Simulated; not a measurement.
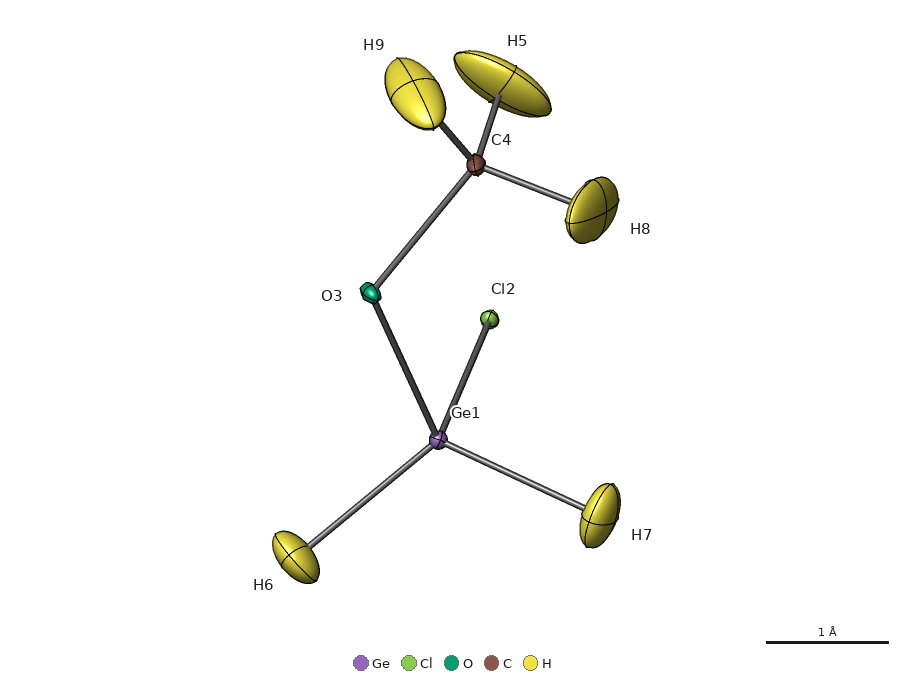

Displacement ellipsoids at the 50 % level, from the internal vibrations of the free molecule (harmonic, no overall translation or rotation; no half-axis is drawn under 0.075 Å). Vibrations computed with RKS PBE0-D4/def2-TZVP. Temperature: 100 K.

> Which atom moves most?

H8, with U_eq = 0.0469 Å².

> Does H8 move more along its bond or across it?

Across it: the root-mean-square amplitude is 0.091 Å along the bond and up to 0.327 Å across, since bending and torsion are softer than stretching.

List U_eq and the three principal root-mean-square amplitudes for each kind of atom.

```json
{"atom": "Ge1", "U_eq (Å²)": "0.00039", "rms amplitudes (Å)": "0.011, 0.015, 0.029"}
{"atom": "Cl2", "U_eq (Å²)": "0.0015", "rms amplitudes (Å)": "0.016, 0.027, 0.058"}
{"atom": "O3", "U_eq (Å²)": "0.0028", "rms amplitudes (Å)": "0.032, 0.045, 0.074"}
{"atom": "C4", "U_eq (Å²)": "0.0054", "rms amplitudes (Å)": "0.028, 0.053, 0.112"}
{"atom": "H5", "U_eq (Å²)": "0.0457", "rms amplitudes (Å)": "0.092, 0.206, 0.293"}
{"atom": "H6", "U_eq (Å²)": "0.0197", "rms amplitudes (Å)": "0.090, 0.153, 0.166"}
{"atom": "H7", "U_eq (Å²)": "0.0218", "rms amplitudes (Å)": "0.088, 0.152, 0.185"}
{"atom": "H8", "U_eq (Å²)": "0.0469", "rms amplitudes (Å)": "0.081, 0.165, 0.327"}
{"atom": "H9", "U_eq (Å²)": "0.0393", "rms amplitudes (Å)": "0.093, 0.135, 0.302"}
```

Cost: the PBE0-D4/def2-TZVP vibrational analysis behind this (9 atoms in its input) took 2 min of wall time on 4 threads (processor not recorded). The program was a development build.
